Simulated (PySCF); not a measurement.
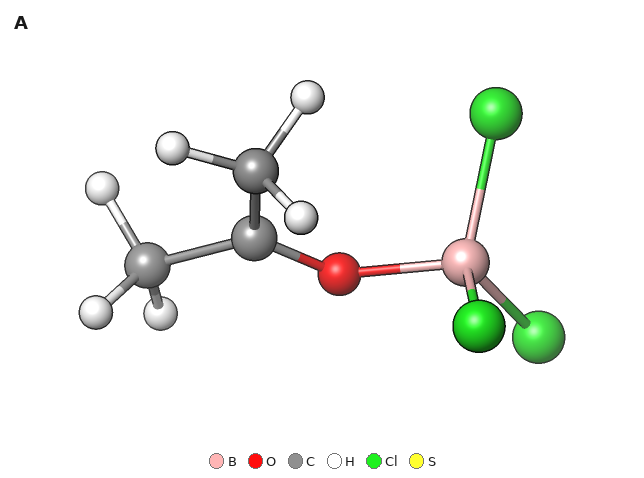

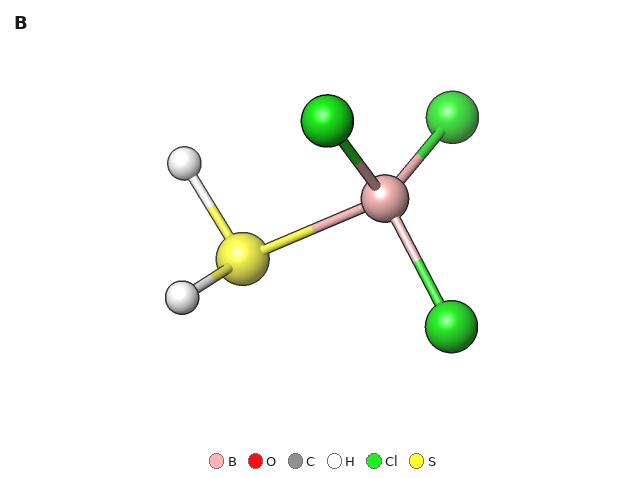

Two related species, optimised with PBE0-D3(BJ)/def2-SVP; properties computed with PySCF 2.14.0. Both: charge 0, singlet.

Question. Identify both.

Answer. A is B(OCMe2)Cl3, B is B(H2S)Cl3.

Compare them. With ωB97X-D/pcSseg-1: dipole moment (D), HOMO–LUMO gap (eV), HOMO energy (Kohn–Sham orbital) (eV), shielding of B (ppm). With ωB97X-D/def2-SVPD: lowest vertical singlet excitation (eV), mean static polarisability (bohr³). With PBE0/pcSseg-1: Hirshfeld charge of B (e), IAO charge of B (e). With PBE0-D3(BJ)/def2-SVP: mean B–Cl length (Å).

```csv
quantity,A,B
dipole moment (D),8.70,4.96
HOMO–LUMO gap (eV),8.72,11.37
HOMO energy (Kohn–Sham orbital) (eV),−9.78,−10.38
shielding of B (ppm),90.4,85.7
lowest vertical singlet excitation (eV),4.89,6.73
mean static polarisability (bohr³),95.5,78.5
Hirshfeld charge of B (e),0.12,0.09
IAO charge of B (e),0.11,−0.02
mean B–Cl length (Å),1.825,1.801
```

Each is one conformer, and no frequency run is at hand to confirm it as a minimum.

Time and hardware: 8 timed runs behind this (inputs of 7 to 14 atoms) took 7.8 s to 6.4 min of wall time each (median 48 s), on one thread of AMD EPYC or Arm Neoverse V2. The hosts were shared, so the times are rough.
